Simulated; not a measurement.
# SrC2 (I4/mmm): from the cell to its phonons, part 2 of 3

Aim: the vibrations of SrC2 (I4/mmm), their spectra, and whether the structure is stable.

DFT LDA, scalar-relativistic, plane waves, PAW.

So far. Step 4 (Tight relaxation): The largest force component left is 0.0040 meV/Å and the pressure is 0.000 GPa, within the tolerances set. The cell now holds 17.75 Å³/atom. The relaxed cell has a = 3.991, c = 6.684 Å (conventional setting).

**5. Zone-centre response**

The zone centre comes first: it holds the modes that light can see, as far as symmetry allows. The response to a homogeneous field gives the Born charges and the dielectric tensor, and its change with displacement the Raman tensors.

The input, input.yaml:

```yaml
crystal:
  lattice:
    - [-1.9957096244, 1.9957096244, 3.3421580975]
    - [1.9957096244, -1.9957096244, 3.3421580975]
    - [1.9957096244, 1.9957096244, -3.3421580975]
  atoms:
    - { symbol: Sr, position: [0.0, 0.0, 0.0] }
    - { symbol: C, position: [0.4063730015, 0.4063730015, 0.0] }
    - { symbol: C, position: [0.5936269985, 0.5936269985, 0.0] }
kpoints:
  mp_grid: { grid: [12, 12, 12] }
hamiltonian:
  xc: lda
scf:
  occupations: { method: fixed }
output:
  eigenvalues: true
phonons:
  method: dfpt
  dielectric: true
  rigid_motions: translations
  raman: true
```

Command:

```
dft run input.yaml --threads 4 --pin off --max-ram 7168MiB --backend cpu --events-out ev --progress --plain --runs-dir out
```

Numbers of over 12 decimals in the logs are rounded to 6 here.

What it wrote:

```text
[...]
Crystal: 3 atoms, lattice volume = 53.245 Å³
Basis set: ecut = 420 eV, 1039 PW (Γ), exchange–correlation on 60×60×60 points (8 copies of the dense FFT grid, shifted against one another)
Bands: 13, of which v1, the nominal top of the filled ones, is band 9 counted from 1 (8 counted from 0)
Symmetry: 16 space group operations
k-points: 476 of 1728 (irreducible under 2 space group operations, time reversal used)
[...]
SCF iter   1: F=—  HF=-3929.949249 eV  |F-HF|=—  |Δ(HF+E_count)|=         —  Δρ=6.40e-3  dr2=1.87e-2  ethr=1.77e-3  ⟨swp⟩=5.1  Hψ=36305  notcnv=0  defer=690
[...]
SCF iter   7: F=-3929.942418 eV  HF=-3929.942418 eV  |F-HF|=2.18e-11  |Δ(HF+E_count)|=   1.55e-9  Δρ=5.16e-7  dr2=8.12e-11  ethr=1.00e-12  ⟨swp⟩=9.3  Hψ=50153  notcnv=0
SCF 1 converged in 7 iterations: F = -3929.942418 eV  dr2 = 8.12e-11
[...]
NSCF: frozen V_eff on 2 k-points
DFPT response loops at Γ: preconditioner auto → none (the input reference at scf.mixing.eps_inf says where Resta's filter doesn't serve); β = 0.50; Broyden in place of MSR1
── the response to a field inside a basis, on 12×12×12 k-points: an SCF that follows is theirs, and a resumed run solves both again ──
Bands: 10, of which v1, the nominal top of the filled ones, is band 9 counted from 1 (8 counted from 0)
k-points: 159 of 1728
[...]
Eigensolver: Dense (159 Hₖ)
SCF iter   1: F=—  HF=-3929.943900 eV  |F-HF|=—  |Δ(HF+E_count)|=         —  Δρ=2.64e-4  dr2=6.44e-6  ethr=1.00e-1
[...]
SCF iter   5: F=-3929.943902 eV  HF=-3929.943902 eV  |F-HF|=2.73e-12  |Δ(HF+E_count)|=  1.06e-10  Δρ=1.75e-7  dr2=8.81e-12  ethr=6.73e-12
SCF 1 converged in 5 iterations: F = -3929.943902 eV  dr2 = 8.81e-12
[...]
SCF converged after 7 iterations
Free energy (F): -3929.942418 eV
[...]
Internal energy: -3929.942418 eV  (E = F + TS)
E sigma→0 (E₀):  -3929.942418 eV
Fermi energy:    5.107367 eV
[...]
--- Band table (eV; the first three rows and the last of 476) ---
  k-point 0: bands = [... 5 lower, 2.7291, 2.9196, 4.2023, 4.2023, 8.4347, 8.4347, 9.5300, 10.6625]
  k-point 1: bands = [... 5 lower, 2.7003, 2.8532, 4.0329, 4.1535, 8.2263, 8.7242, 9.8080, 10.9361]
  k-point 2: bands = [... 5 lower, 2.5832, 2.7063, 3.8335, 4.0482, 7.7418, 9.5128, 10.5728, 11.4016]
  k-point 475: bands = [... 5 lower, 1.4843, 3.8239, 3.8239, 5.0781, 8.2331, 11.3468, 11.9908, 11.9908]
--- Phonons (Γ-DFPT): 4 representative perturbations + reference, on 476 of 1728 k-points (Σ response iterations 12) ---
  k mesh reduced under 2 symmetry operations, with k and −k counted as one. Each operation leaves every solved perturbation unchanged. A smaller set is not considered because the run solves the response to a homogeneous field
  ASR residual: 6.536e-4 → 0.000e0 eV/Å²; symmetrization residual: 1.620e-6 eV/Å²
  ASR residual per site (eV/Å²): 6.54e-4 1.14e-4 1.14e-4
  Γ frequencies (cm⁻¹): 0.00 0.00 0.00 206.76 206.76 244.94 244.94 253.70 1891.61
  ε∞ (high-frequency dielectric tensor):
        3.556766     0.000000     0.000000
        0.000000     3.556766     0.000000
        0.000000     0.000000     4.325345
  ε⁰ (static dielectric tensor: ions relaxed, cell fixed):
       10.367297     0.000000     0.000000
        0.000000    10.367297    -0.000000
        0.000000    -0.000000     7.850555
  ε⁰ − ε∞ (ionic part):
        6.810532     0.000000    -0.000000
        0.000000     6.810532    -0.000000
       -0.000000    -0.000000     3.525210
  softest optical mode at Γ: 206.76 cm⁻¹; the repairs (sum rule, projections) moved no ω² at Γ by more than (1.70 cm⁻¹)²
  Born effective charges Z* (e; rows j = field, columns β = displacement):
    site 0:
         2.43710    0.00000    0.00000
         0.00000    2.43710    0.00000
        -0.00000   -0.00000    2.15145
    site 1:
        -1.21855   -0.00000    0.00000
        -0.00000   -1.21855   -0.00000
        -0.00000    0.00000   -1.07572
    site 2:
        -1.21855    0.00000   -0.00000
         0.00000   -1.21855   -0.00000
         0.00000    0.00000   -1.07572
  Z* charge neutrality: 7.193e-4 e pre-enforcement
  solved inside a basis spanned on kpoints, on 12×12×12 k-points: ε∞ is read to err by 1.1e-2, Z* by 1.1e-2 e (field_mesh: kpoints solves on kpoints); Z* is corrected for what the basis lacks
  Raman tensors (in the event stream and the table raman_tensors.tsv): an entry may err by 9.6e-3 Å², one of the second-order susceptibility by 2.0e-19 pm/V (basis, points and sum rule); their sum over the sites missed zero by 1.554e-15 Å² ahead of its enforcement
  optical modes at Γ without the LO–TO term, one row a degenerate level:
      ω (cm⁻¹)  modes    IR ((D/Å)²/amu)  static Raman (Å⁴/amu)  depolarisation
        206.76      2            14.5363                 0.0000               —
        244.94      2             0.0000                43.0346           0.750
        253.70      1             5.6642                 0.0000               —
       1891.61      1             0.0000              2457.4249           0.134
  optical modes at Γ + LO–TO along q̂ = [1.0000, 0.0000, 0.0000]:
      ω (cm⁻¹)  modes    IR ((D/Å)²/amu)  static Raman (Å⁴/amu)  depolarisation
        206.76      1             7.2682                 0.0000               —
        244.94      2             0.0000                43.0346           0.750
        253.70      1             5.6642                 0.0000               —
        352.99      1             7.2682                 0.0000               —
       1891.61      1             0.0000              2457.4249           0.134
  optical modes at Γ + LO–TO along q̂ = [0.0000, 1.0000, 0.0000]:
      ω (cm⁻¹)  modes    IR ((D/Å)²/amu)  static Raman (Å⁴/amu)  depolarisation
        206.76      1             7.2682                 0.0000               —
        244.94      2             0.0000                43.0346           0.750
        253.70      1             5.6642                 0.0000               —
        352.99      1             7.2682                 0.0000               —
       1891.61      1             0.0000              2457.4249           0.134
  optical modes at Γ + LO–TO along q̂ = [0.0000, 0.0000, 1.0000]:
      ω (cm⁻¹)  modes    IR ((D/Å)²/amu)  static Raman (Å⁴/amu)  depolarisation
        206.76      2            14.5363                 0.0000               —
        244.94      2             0.0000                43.0346           0.750
        341.79      1             5.6642                 0.0000               —
       1891.61      1             0.0000              2457.4249           0.134
```

Wall time 2.4 min (4 threads of Arm Neoverse V1, shared host); peak memory 1.5 GiB; 9.5 min of CPU time.

In the SCF lines HF is the Harris–Foulkes energy and dr2 the Hartree energy of the density residual, in eV; the loop may stop once dr2 is under the threshold and the program's other checks hold. Hψ counts applications of the Hamiltonian.

Numbers from this step:

- sum-rule residual before enforcement: 6.54e-4 eV/Å²
- miss of the charge sum rule: 7.19e-4 e
- estimated error of the dielectric tensor: 0.01100
- estimated error of the Born charges: 0.01091 e
- point group: 4/mmm
- highest optical mode at the zone centre (no LO-TO term): 1892 cm⁻¹
- lowest optical zone-centre mode: 206.8 cm⁻¹
- mean high-frequency dielectric constant: 3.813
- largest Born charge (third of the trace): 2.342 e
- mean static dielectric constant: 9.528
- top of the zone-centre spectrum with the field: 1892 cm⁻¹

Without the LO-TO term. Patterns of degenerate modes are one choice out of their space. Modes at Γ, with each element's share of the kinetic energy:

| mode | frequency (cm⁻¹) | symmetry | Sr % | C % |
| --- | --- | --- | --- | --- |
| 1 | 0.0 | acoustic | 78 | 22 |
| 2 | 0.0 | acoustic | 78 | 22 |
| 3 | 0.0 | acoustic | 78 | 22 |
| 4 | 206.8 | Eu | 22 | 78 |
| 5 | 206.8 | Eu | 22 | 78 |
| 6 | 244.9 | Eg | 0 | 100 |
| 7 | 244.9 | Eg | 0 | 100 |
| 8 | 253.7 | A2u | 22 | 78 |
| 9 | 1891.6 | A1g | 0 | 100 |

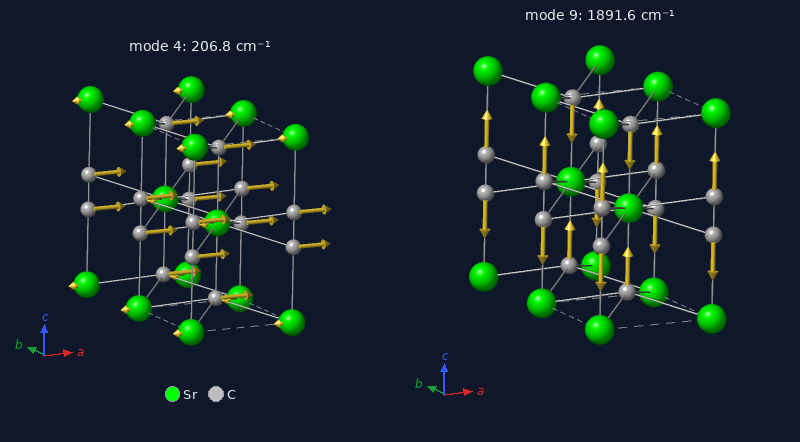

Displacement patterns of modes 4 and 9 at Γ; arrows are exaggerated. 1×2×1 conventional cells are drawn. Some periodic images of atoms are drawn too.

Optical modes at the zone centre, without and with the macroscopic field of the longitudinal modes; each column is sorted by frequency, so a row need not hold one and the same mode. Modes with and without the field, by row:

| rank among optical modes | no field (cm⁻¹) | q along (1, 0, 0) (cm⁻¹) | q along (0, 0, 1) (cm⁻¹) |
| --- | --- | --- | --- |
| 1 | 206.8 | 206.8 | 206.8 |
| 2 | 206.8 | 244.9 | 206.8 |
| 3 | 244.9 | 244.9 | 244.9 |
| 4 | 244.9 | 253.7 | 244.9 |
| 5 | 253.7 | 353 | 341.8 |
| 6 | 1892 | 1892 | 1892 |

Born charge (rows field, columns displacement) (e), principal values of the symmetric part by kind of site:

| atom | atoms with these values | low | middle | high | mean |
| --- | --- | --- | --- | --- | --- |
| Sr1 | 1 | 2.15 | 2.44 | 2.44 | 2.34 |
| C2 | 2 | -1.22 | -1.22 | -1.08 | -1.17 |

In full for Sr1:

```
2.44 0.00 0.00
0.00 2.44 0.00
0.00 0.00 2.15
```

High-frequency dielectric tensor:

```
3.56 0.00 0.00
0.00 3.56 0.00
0.00 0.00 4.33
```

Static dielectric tensor (ions relaxed, fixed cell):

```
10.37  0.00  0.00
 0.00 10.37  0.00
 0.00  0.00  7.85
```

Transverse modes. Infrared lines, with heights relative to the strongest:

| position (cm⁻¹) | label | relative intensity |
| --- | --- | --- |
| 207 | Eu | 100 |
| 245 | Eg | 0.0 |
| 254 | A2u | 39 |
| 1892 | A1g | 0.0 |

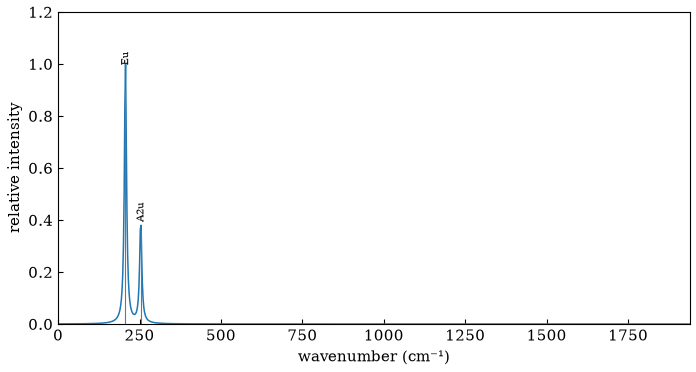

The infrared spectrum, broadened with Lorentzians of width 8 cm⁻¹; bars mark the lines.

Activity x (w_L - w)^4 (n + 1)/w, 532 nm, 300 K; the tensors are static ones, while 532 nm light lies above the computed direct gap, where resonance would change the heights; modes without the macroscopic field alone. Lines of the Raman spectrum (strongest = 100):

| position (cm⁻¹) | label | relative intensity |
| --- | --- | --- |
| 207 | Eu | 0.0 |
| 245 | Eg | 28 |
| 254 | A2u | 0.0 |
| 1892 | A1g | 100 |

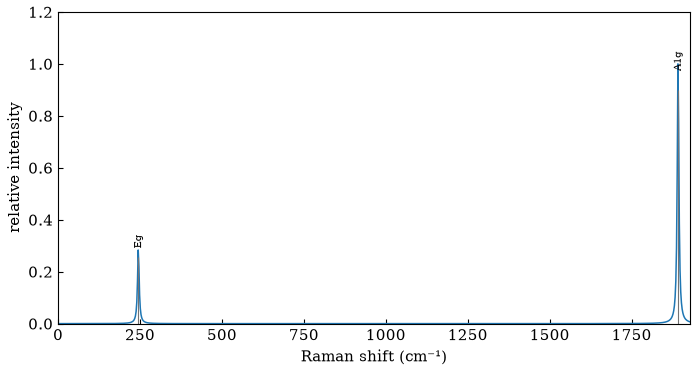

The Raman spectrum, broadened with Lorentzians of width 6 cm⁻¹; bars mark the lines.

Before it was imposed, the acoustic sum rule was missed by 6.5e-4 eV/Å² and the charge sum rule by 7.2e-4 e. Small misses are needed for a sound result but don't prove that mesh and cutoff are converged. The lowest optical mode is real, 207 cm⁻¹.

**6. Response at finite wavevector**

Stability and thermal properties need the whole zone. Linear response on a 2×2×2 q mesh gives force constants as far as a supercell of that size would, and the tensors from the zone-centre run are typed in so that the long-range dipole term is interpolated apart.

input.yaml, the sections that differ from step 5:

```yaml
phonons:
  method: dfpt
  qmesh: [2, 2, 2]
  temperatures: { t_max: 1000, t_step: 50 }
  qpath:
    path:
      - [[0.0, 0.0, 0.0], [0.0, 0.0, 0.5], [0.25, 0.25, 0.25], [0.0, 0.5, 0.0], [0.0, 0.0, 0.0], [0.5, 0.5, -0.5], [0.33914166, 0.66085834, -0.33914166]]
      - [[-0.33914166, 0.33914166, 0.33914166], [0.0, 0.0, 0.0]]
      - [[0.0, 0.0, 0.5], [-0.17828333, 0.17828333, 0.5]]
      - [[0.5, 0.5, -0.17828333], [0.5, 0.5, -0.5]]
    npoints: 10
  non_analytic_term:
    high_frequency_dielectric_tensor: [[3.5568, 0.0, 0.0], [0.0, 3.5568, 0.0], [0.0, 0.0, 4.3253]]
    born_effective_charges:
      - { species: Sr, tensor: [[2.4371, 0.0, 0.0], [0.0, 2.4371, 0.0], [0.0, 0.0, 2.1514]] }
      - { species: C, tensor: [[-1.2185, 0.0, 0.0], [0.0, -1.2185, 0.0], [0.0, 0.0, -1.0757]] }
      - { species: C, tensor: [[-1.2185, 0.0, 0.0], [0.0, -1.2185, 0.0], [0.0, 0.0, -1.0757]] }
    source: "zone-centre run at this cell"
# crystal, kpoints, hamiltonian, scf, output: as in step 5
```

What it wrote:

```text
Warning: phonons: the dynamical matrix that this run interpolates holds no multipole term above the dipole-dipole one, and a site of this crystal is no centre of inversion, so its interpolated transverse optical and acoustic branches and sound speeds can stay off near Gamma, and the density of states and the thermodynamics with them. What a run solves at a wave vector of phonons.qpoints, Gamma apart, where the deck admits one, is free of this, and under fd what a larger phonons.supercell samples
[...]
Crystal: 3 atoms, lattice volume = 53.245 Å³
Basis set: ecut = 420 eV, 1039 PW (Γ), exchange–correlation on 60×60×60 points (8 copies of the dense FFT grid, shifted against one another)
Bands: 13, of which v1, the nominal top of the filled ones, is band 9 counted from 1 (8 counted from 0)
Symmetry: 16 space group operations
k-points: 163 of 1728
[...]
SCF iter   1: F=—  HF=-3929.949248 eV  |F-HF|=—  |Δ(HF+E_count)|=         —  Δρ=6.39e-3  dr2=1.85e-2  ethr=1.77e-3  ⟨swp⟩=5.1  Hψ=12413  notcnv=0  defer=239
[...]
SCF iter   9: F=-3929.942418 eV  HF=-3929.942418 eV  |F-HF|=2.73e-12  |Δ(HF+E_count)|=  9.09e-13  Δρ=3.86e-8  dr2=1.19e-12  ethr=1.00e-12  ⟨swp⟩=6.2  Hψ=8916  notcnv=0
SCF 1 converged in 9 iterations: F = -3929.942418 eV  dr2 = 1.19e-12
[...]
DFPT response loops at q = (0, 0, 0) (fractional): preconditioner auto → none (the input reference at scf.mixing.eps_inf says where Resta's filter doesn't serve); β = 0.50; Broyden in place of MSR1
[...]
SCF converged after 9 iterations
Free energy (F): -3929.942418 eV
[...]
Internal energy: -3929.942418 eV  (E = F + TS)
E sigma→0 (E₀):  -3929.942418 eV
Fermi energy:    5.107370 eV
[...]
--- Band table (eV; the first three rows and the last of 163) ---
  k-point 0: bands = [... 5 lower, 2.7291, 2.9196, 4.2023, 4.2023, 8.4347, 8.4347, 9.5300, 10.6625]
  k-point 1: bands = [... 5 lower, 2.7003, 2.8532, 4.0329, 4.1535, 8.2263, 8.7242, 9.8080, 10.9361]
  k-point 2: bands = [... 5 lower, 2.5832, 2.7063, 3.8335, 4.0482, 7.7418, 9.5128, 10.5728, 11.4016]
  k-point 162: bands = [... 5 lower, 1.4843, 3.8239, 3.8239, 5.0781, 8.2331, 11.3468, 11.9908, 11.9908]
--- Phonons (Γ-DFPT): 4 representative perturbations + reference (Σ response iterations 12) ---
  ASR residual: 3.703e-5 → 0.000e0 eV/Å²; symmetrization residual: 8.783e-7 eV/Å²
  ASR residual per site (eV/Å²): 3.70e-5 3.12e-5 3.12e-5
  Γ frequencies (cm⁻¹): 0.00 0.00 0.00 206.76 206.76 244.94 244.94 253.70 1891.61
--- Phonons (arbitrary-q DFPT): 4 irreducible q on the 2×2×2 mesh ---
  q = [0.0000, 0.0000, 0.0000] (star 1, of the zone-centre solve; hermiticity 2.19e-8, symmetrization 2.09e-16): -0.00 -0.00 0.00 206.76 206.76 244.94 244.94 253.70 1891.61
  q = [0.0000, 0.0000, -0.5000] (star 2, 4 solved perturbations in 1512 linear systems a pass and spin channel, the states on 476 of 1728 k-point pairs; hermiticity 3.13e-8, symmetrization 8.15e-15): -130.44 60.14 103.47 134.32 219.41 256.80 283.33 291.31 1894.24
  q = [0.0000, -0.5000, 0.0000] (star 4, 6 solved perturbations on 476 of 1728 k-point pairs; hermiticity 2.81e-8, symmetrization 3.22e-15): 96.82 103.27 135.90 161.92 234.75 244.68 244.82 311.75 1892.75
[...]
sum rule: each row above includes the acoustic sum rule's correction from the zone centre's row sums; it moved no ω² by more than (0.84 cm⁻¹)²
  mesh force constants: q→R imaginary residual 1.49e-18; ASR residual 3.703e-5 → 0.000e0 eV/Å²; symmetrization residual 2.842e-14 eV/Å²
  interpolated dispersion: 95 rows × 9 modes
  density of states and harmonic sums: on the 18×18×22 q-mesh, interpolated from the force constants of a 2×2×2 supercell (with the dipole–dipole term of supplied tensors)
  largest difference from the sums on the solved wave vectors: F 3.61e-2 eV, S 5.34e-5 and C_V 1.71e-5 eV/K
  zero-point energy: 0.204792 eV/cell   skipped modes (ω ≤ 0): 834, of them read as no rigid motion or as one in doubt: 831 (4.254e-1 modes/cell left out, lowest -130.44 cm⁻¹)   left out of the sums: 4.73e-2 of the cell's modes: C_V's classical limit lies that fraction below 3 k_B per atom; for a crystal, a wire or a layer, F and S can be off by more, and a phonons.interpolated_qmesh denser along its periods is the remedy for the sampling
```

The job ended after 86 s (4 threads; peak memory 1 GiB).

This step gave:

| Property | Result |
| --- | --- |
| sum-rule residual before enforcement | 3.70e-5 eV/Å² |
| lowest frequency on the path | -130.4 cm⁻¹ |
| highest frequency on the path or at a solved wavevector | 1898 cm⁻¹ |
| lowest mode on the q mesh (acoustic modes at Γ apart) | -130.4 cm⁻¹ |

Frequencies (cm⁻¹) solved at each irreducible wavevector; negative means imaginary. Frequencies by wavevector, by row:

| q in reciprocal lattice units | star | mode 1 | mode 2 | mode 3 | mode 4 | mode 5 | mode 6 | mode 7 | mode 8 | mode 9 |
| --- | --- | --- | --- | --- | --- | --- | --- | --- | --- | --- |
| 0 0 0 | 1 | 0 | 0 | 0 | 206.8 | 206.8 | 244.9 | 244.9 | 253.7 | 1892 |
| 0 0 -0.5 | 2 | -130.4 | 60.1 | 103.5 | 134.3 | 219.4 | 256.8 | 283.3 | 291.3 | 1894 |
| 0 -0.5 0 | 4 | 96.8 | 103.3 | 135.9 | 161.9 | 234.8 | 244.7 | 244.8 | 311.8 | 1893 |
| -0.5 -0.5 -0.5 | 1 | 31 | 31 | 72 | 72 | 119.8 | 249 | 249 | 261.3 | 1898 |

Interpolated from a 2×2×2 q mesh, rough between the solved points, with the LO-TO term (at Γ the limit along the path; where Γ stands inside the path, tables give the limit on arrival). Phonon branches along the path, in cm⁻¹:

| point | branch 1 | branch 2 | branch 3 | branch 4 | branch 5 | branch 6 | branch 7 | branch 8 | branch 9 |
| --- | --- | --- | --- | --- | --- | --- | --- | --- | --- |
| Γ | 0 | 0 | 0 | 207 | 245 | 245 | 254 | 353 | 1892 |
| X | -130 | 60 | 104 | 134 | 219 | 257 | 283 | 291 | 1894 |
| P | 20 | 20 | 130 | 163 | 163 | 256 | 290 | 290 | 1891 |
| N | 97 | 103 | 136 | 162 | 235 | 245 | 245 | 312 | 1893 |
| Γ | 0 | 0 | 0 | 207 | 242 | 245 | 245 | 349 | 1892 |
| M | 31 | 31 | 72 | 72 | 120 | 249 | 249 | 261 | 1898 |
| S | 56 | 81 | 122 | 148 | 179 | 242 | 266 | 270 | 1897 |
| jump to S0 | 56 | 81 | 122 | 148 | 179 | 242 | 266 | 270 | 1897 |
| Γ | 0 | 0 | 0 | 207 | 245 | 245 | 254 | 353 | 1892 |
| jump to X | -130 | 60 | 104 | 134 | 219 | 257 | 283 | 291 | 1894 |
| R | -97 | 70 | 124 | 126 | 228 | 249 | 268 | 276 | 1896 |
| jump to G′ | -97 | 70 | 124 | 126 | 228 | 249 | 268 | 276 | 1896 |
| M | 31 | 31 | 72 | 72 | 120 | 249 | 249 | 261 | 1898 |

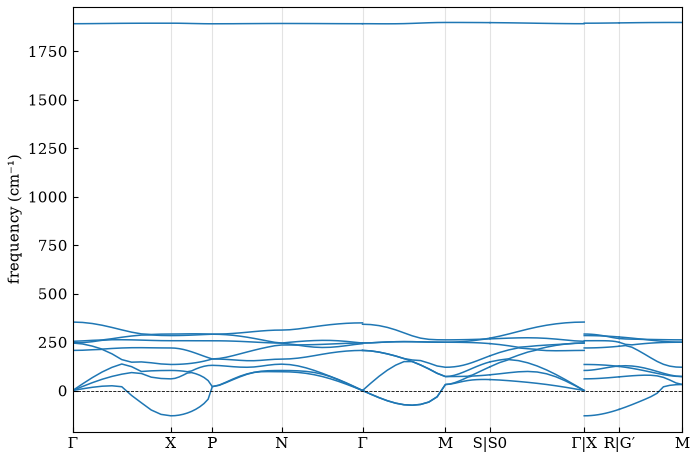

Phonon branches along the path.

(Continued in part 3 of 3.)

[Logs are printed without paths, hosts, clocks, repeated set-up lines and the standing remarks that a program may print on its own settings, such as how far it seeks lower states.]

[Hosts, paths, dates, database ids (printed as entryN), source tags and the programs' standing remarks are cut or masked in the printed files.]
